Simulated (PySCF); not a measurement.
# C4H7F3OSi: a tour of settings, part 2 of 2

PySCF 2.14.0. Atoms count from 0. The steps go on from the part before.

## 5. Shielding tensors: PBE0/pcseg-1

Job settings and geometry (Å):

```
{"job": {"kind": "nmr", "xc": "PBE0", "basis": "pcseg-1", "pop": false, "scf": {"max_cycle": 99}}, "charge": 2, "multiplicity": 1}
C      2.818040     0.258962     0.999190
C      1.793405     0.434327     0.178013
Si     0.696782    -0.940980    -0.501626
O     -0.689874    -0.312431    -1.125519
C     -1.620015     0.522394    -0.555320
C     -2.121105     0.009282     0.791005
F     -3.165446     0.733718     1.222862
F     -1.183284     0.087241     1.745320
F     -2.521671    -1.263064     0.743202
H      3.090156    -0.720364     1.356528
H      3.427418     1.076347     1.353609
H      1.577465     1.447786    -0.147714
H      0.417508    -1.922109     0.546464
H      1.173229    -1.524126    -1.747655
H     -2.486662     0.594044    -1.223272
H     -1.213546     1.527918    -0.379015
```

With the program's defaults for keys left out, this is: GIAO PBE0/pcseg-1 NMR shielding, non-relativistic, gas phase.

Log:

```text
final grid: 140384 points
cycle   1  E = -818.8149055585  dE =  2.402e+00  |g| = 1.071e+00  |ddm| = 3.948e+00
cycle   2  E = -814.2048315447  dE =  4.610e+00  |g| = 3.524e+00  |ddm| = 3.649e+00
cycle   3  E = -818.7980972267  dE = -4.593e+00  |g| = 1.045e+00  |ddm| = 3.416e+00
cycle   4  E = -818.8634851849  dE = -6.539e-02  |g| = 7.793e-01  |ddm| = 1.897e+00
cycle   5  E = -819.0742385568  dE = -2.108e-01  |g| = 3.712e-01  |ddm| = 1.488e+00
cycle   6  E = -819.0915933086  dE = -1.735e-02  |g| = 2.825e-01  |ddm| = 8.038e-01
cycle   7  E = -819.1083830090  dE = -1.679e-02  |g| = 1.809e-01  |ddm| = 1.410e-01
cycle   8  E = -819.1186365863  dE = -1.025e-02  |g| = 7.719e-02  |ddm| = 1.641e-01
cycle   9  E = -819.1207141397  dE = -2.078e-03  |g| = 2.159e-02  |ddm| = 8.640e-02
cycle  10  E = -819.1207898631  dE = -7.572e-05  |g| = 1.347e-02  |ddm| = 2.209e-02
cycle  11  E = -819.1208517473  dE = -6.188e-05  |g| = 5.782e-03  |ddm| = 1.741e-02
cycle  12  E = -819.1208685573  dE = -1.681e-05  |g| = 2.079e-03  |ddm| = 1.278e-02
cycle  13  E = -819.1208724097  dE = -3.852e-06  |g| = 1.008e-03  |ddm| = 6.373e-03
cycle  14  E = -819.1208759198  dE = -3.510e-06  |g| = 6.453e-04  |ddm| = 9.499e-03
cycle  15  E = -819.1208773780  dE = -1.458e-06  |g| = 5.560e-04  |ddm| = 7.283e-03
cycle  16  E = -819.1208778328  dE = -4.548e-07  |g| = 5.012e-04  |ddm| = 7.008e-03
cycle  17  E = -819.1208779061  dE = -7.327e-08  |g| = 9.192e-05  |ddm| = 1.239e-03
cycle  18  E = -819.1208779194  dE = -1.334e-08  |g| = 6.590e-05  |ddm| = 1.077e-03
cycle  19  E = -819.1208779219  dE = -2.513e-09  |g| = 3.236e-05  |ddm| = 2.279e-04
cycle  20  E = -819.1208779221  dE = -1.642e-10  |g| = 2.303e-05  |ddm| = 2.571e-04
converged SCF energy = -819.1208779221

GIAO shielding tensors (ppm)
atom      isotropic    diamagn.    paramagn.     s11        s22        s33       span
  0 C     3861.620     251.977    3609.643   -376.548   -144.967  12106.373  12482.921
  1 C    -7707.979     262.642   -7970.621 -24180.310    -49.124   1105.498  25285.808
  2 Si   -5064.496     884.480   -5948.976 -15917.517    313.972    410.056  16327.573
  3 O   -23045.721     394.794  -23440.515 -69112.494   -499.457    474.789  69587.283
  4 C    -2952.216     248.689   -3200.905  -8959.588    -32.883    135.824   9095.413
  5 C      118.978     243.584    -124.606     33.620     44.550    278.763    245.143
  6 F     1866.250     466.426    1399.824   -250.353    228.141   5620.963   5871.317
  7 F     1251.976     476.552     775.424    -61.517    309.234   3508.211   3569.727
  8 F      229.085     471.416    -242.331   -988.132    230.487   1444.901   2433.032
  9 H       76.001      26.843      49.158    -83.764     22.012    289.755    373.520
 10 H       -1.033      24.830     -25.863    -84.525     21.241     60.186    144.711
 11 H     -189.209      31.213    -220.422   -779.892     24.125    188.139    968.031
 12 H       15.028      27.068     -12.041    -29.643     20.503     54.224     83.867
 13 H      -16.288      25.705     -41.993   -136.031     20.264     66.904    202.935
 14 H     -121.929      24.262    -146.191   -447.702     24.832     57.082    504.784
 15 H      -20.871      29.047     -49.918   -172.415     25.978     83.823    256.238
```

It took 32 s on 1 thread of Arm Neoverse V1, shared host; peak memory 0.79 GiB.

The run ended normally, but its values are not to be used for the molecule: the charge was changed to 2, at the geometry of the original. Its HOMO lies at -19.42 eV, against -9.51 eV in step 4 (CAM-B3LYP/pcSseg-0), a different level, so the two don't compare directly.

## 6. Shielding tensors: PBE0/def2-SVP

Settings changed since step 5:

```diff
@@ -1,4 +1,4 @@
-{"job": {"kind": "nmr", "xc": "PBE0", "basis": "pcseg-1", "pop": false, "scf": {"max_cycle": 99}}, "charge": 2, "multiplicity": 1}
+{"job": {"kind": "nmr", "xc": "PBE0", "basis": "def2-SVP", "pop": false, "scf": {"max_cycle": 88}}, "charge": 0, "multiplicity": 1}
 C      2.818040     0.258962     0.999190
-C      1.793405     0.434327     0.178013
+C      0.768770     0.609692    -0.643164
 Si     0.696782    -0.940980    -0.501626
```

Level: GIAO PBE0/def2-SVP NMR shielding, non-relativistic, gas phase.

Log:

```text
final grid: 140384 points
cycle   1  E = -818.9828248959  dE =  1.607e+00  |g| = 1.146e+00  |ddm| = 4.138e+00
cycle   2  E = -817.2250402802  dE =  1.758e+00  |g| = 2.532e+00  |ddm| = 3.110e+00
cycle   3  E = -818.7322951924  dE = -1.507e+00  |g| = 1.226e+00  |ddm| = 3.177e+00
cycle   4  E = -819.2659288033  dE = -5.336e-01  |g| = 1.341e-01  |ddm| = 1.267e+00
cycle   5  E = -819.2667257264  dE = -7.969e-04  |g| = 1.345e-01  |ddm| = 2.593e-01
cycle   6  E = -819.2704159958  dE = -3.690e-03  |g| = 5.758e-02  |ddm| = 1.630e-01
cycle   7  E = -819.2713935621  dE = -9.776e-04  |g| = 9.458e-03  |ddm| = 6.192e-02
cycle   8  E = -819.2714120461  dE = -1.848e-05  |g| = 4.900e-03  |ddm| = 1.466e-02
cycle   9  E = -819.2714163627  dE = -4.317e-06  |g| = 3.363e-03  |ddm| = 2.604e-03
cycle  10  E = -819.2714195775  dE = -3.215e-06  |g| = 1.519e-03  |ddm| = 2.379e-03
cycle  11  E = -819.2714202383  dE = -6.608e-07  |g| = 5.993e-04  |ddm| = 2.048e-03
cycle  12  E = -819.2714203373  dE = -9.907e-08  |g| = 1.212e-04  |ddm| = 4.847e-04
cycle  13  E = -819.2714203425  dE = -5.132e-09  |g| = 4.414e-05  |ddm| = 1.500e-04
cycle  14  E = -819.2714203434  dE = -8.790e-10  |g| = 1.634e-05  |ddm| = 8.685e-05
converged SCF energy = -819.2714203434

GIAO shielding tensors (ppm)
atom      isotropic    diamagn.    paramagn.     s11        s22        s33       span
  0 C    -1188.038     252.698   -1440.737  -3634.982   -130.272    201.140   3836.122
  1 C     -737.616     260.230    -997.847  -2311.347     -9.030    107.528   2418.874
  2 Si     418.203     885.714    -467.511    355.864    444.828    453.916     98.052
  3 O      514.923     398.768     116.155   -107.836    311.751   1340.855   1448.690
  4 C      137.289     248.669    -111.380    109.845    125.424    176.598     66.753
  5 C       66.117     247.084    -180.967     61.566     66.568     70.218      8.652
  6 F      282.606     463.862    -181.256    206.210    284.645    356.962    150.752
  7 F      271.174     478.420    -207.246    196.680    275.685    341.157    144.477
  8 F      279.684     471.944    -192.260    200.704    304.870    333.479    132.774
  9 H      -43.569      30.952     -74.522   -201.272     26.591     43.973    245.246
 10 H      -45.487      30.578     -76.065   -202.387     27.153     38.774    241.161
 11 H       -1.541      26.480     -28.021    -49.189     20.132     24.435     73.624
 12 H       22.651      32.482      -9.831     13.694     26.080     28.179     14.485
 13 H       23.875      31.682      -7.807     16.083     24.750     30.791     14.707
 14 H       28.966      27.400       1.566     25.184     27.883     33.830      8.646
 15 H       32.274      31.353       0.921     18.906     28.819     49.096     30.189
```

Run time: 25 s. Hardware: 1 thread of Arm Neoverse V1, shared host; peak memory 0.79 GiB.

The run ended normally, but its values are not to be used for the molecule: one atom of the first bond was moved so that the bond is 2.0 times as long. Its HOMO lies at -5.53 eV, against -9.51 eV in step 4 (CAM-B3LYP/pcSseg-0), a different level, so the two don't compare directly.

## 7. Side by side: electronic excitations

Excitations and ground-state properties, with basis size and wall time:

| run | lowest singlet (eV) | brightest (eV) | f | gap (eV) | α (Å³) | μ (D) | functions | time |
| --- | --- | --- | --- | --- | --- | --- | --- | --- |
| revPBE/3-21G | 5.37 | 7.14 | 0.079 | 5.27 | 8.99 | 1.62 | 99 | 48 s |
| PBE/ANO-RCC-VDZP in methanol | 5.59 | 7.29 | 0.195 | 5.35 | 13.97 | 2.41 | 165 | 34 s |

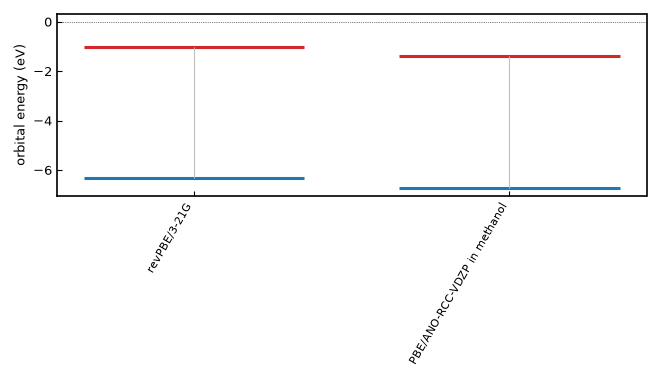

HOMO (blue) and LUMO (red) run by run.

## 8. Results

The summary covers parts 1 to 2.

| quantity | value |
| --- | --- |
| lowest singlet (revPBE/3-21G) | 5.37 eV (231 nm), f = 0.002 |
| brightest single state of those computed | state 4, 7.14 eV, f = 0.079 |
| lowest triplet | 4.56 eV |
| 13C shifts against TMS (CAM-B3LYP/pcSseg-0) | 150.5, 150.1, 142.2, 70.5 ppm |
| 1H shifts against TMS (CAM-B3LYP/pcSseg-0, means over atoms taken as alike) | 6.85, 6.32, 6.19, 5.81, 4.93 ppm |
| 29Si shifts against TMS (CAM-B3LYP/pcSseg-0) | -38.3 ppm |
| 17O shifts against H2O (CAM-B3LYP/pcSseg-0) | -28.6 ppm |
| 19F shifts against CFCl3 (CAM-B3LYP/pcSseg-0, means over atoms taken as alike) | -81.5 ppm |
| range of the lowest singlet | 5.37 to 5.59 eV |
| property runs in this session | 5, of which 0 failed and 2 gave unsound results |

What this shows: Single values in the summary come from the first sound run of each kind (revPBE/3-21G; CAM-B3LYP/pcSseg-0), which need not be the best level. The first singlet state (HOMO→LUMO 0.98) lies at 5.37 eV and is weak; of the 12 states computed, the strongest absorption comes from state 4 at 7.14 eV (the last state computed absorbs too, and its partners may lie past the list). The lowest triplet lies 0.81 eV below the lowest singlet. At revPBE/3-21G, states above −ε(HOMO) (6.31 eV) lie where TDDFT describes them poorly and they hang on the basis; the brightest is among them. The lowest singlet moves an electron between orbitals on different atoms, a charge-transfer state, which revPBE without long-range exact exchange places too low; its energy and rank are unsure. The basis of revPBE/3-21G has no diffuse functions, so Rydberg states are missing and the high states are unreliable. At CAM-B3LYP/pcSseg-0: The widest tensor belongs to C0: span 276 ppm, with a paramagnetic part of -212 ppm. The lowest singlet runs from 5.37 eV (revPBE/3-21G) to 5.59 eV (PBE/ANO-RCC-VDZP in methanol), while the orbital gap spans 5.27 to 5.35 eV. The lowest state need not be the same one in every run. The runs solved for a few states only, so the brightest column depends on that window.
